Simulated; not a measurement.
# Atomic motion in the optical modes of SiTe₂

A single layer of SiTe₂ with a hexagonal cell, 3.2 Å from its lowest to its highest nuclei; a = 3.739 Å in the plane. The arrows show how the atoms move in two of the vibrations at the zone centre; half a period later all arrows turn round. Modes computed with PBEsol by linear response (a plane-wave cutoff of 420 eV and 15 × 15 × 1 k-points).

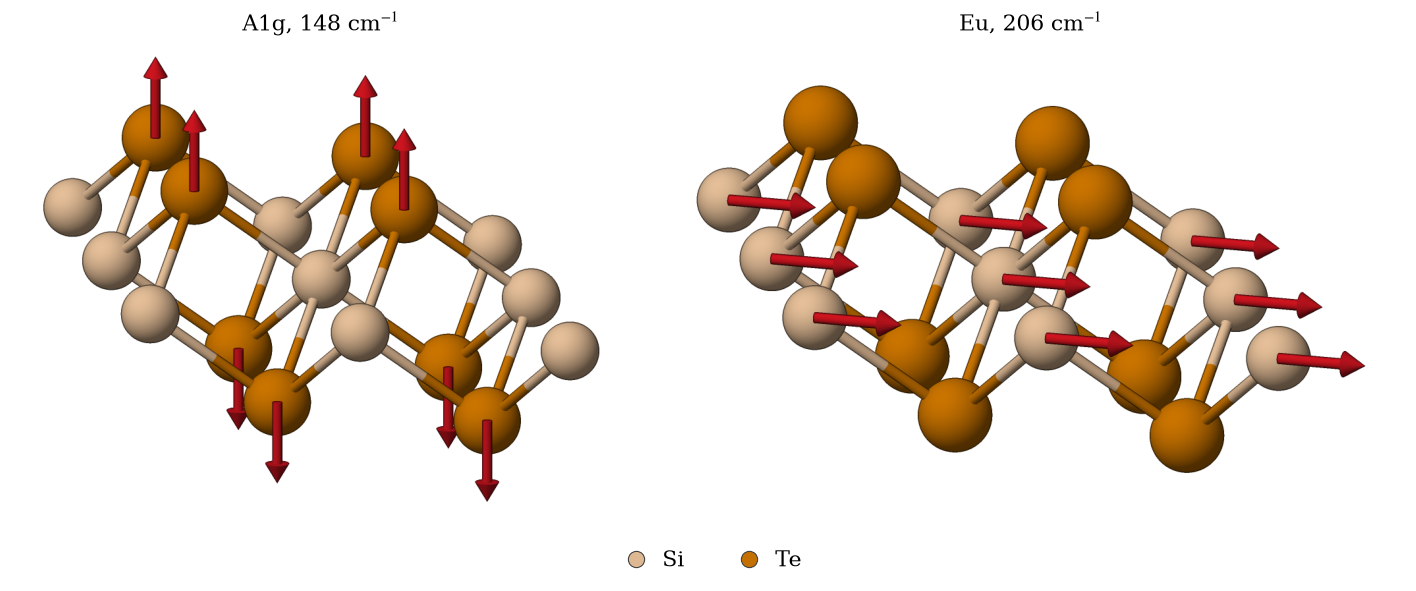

- The A1g mode at 148 cm⁻¹: the Si atom stays at rest and the Te atoms move.
- The Eu mode at 206 cm⁻¹ is twofold, so the motion can also point elsewhere; in it Si has 90 % of the kinetic energy.

Away from the zone centre this structure has imaginary frequencies with PBEsol, so it isn't stable at this level.

The run (DFPT phonons, PBEsol, SiTe2, 3 atoms, k-mesh 15×15×1, cutoff 420 eV) took 47 s on 8 threads of Arm Neoverse V2, shared host.
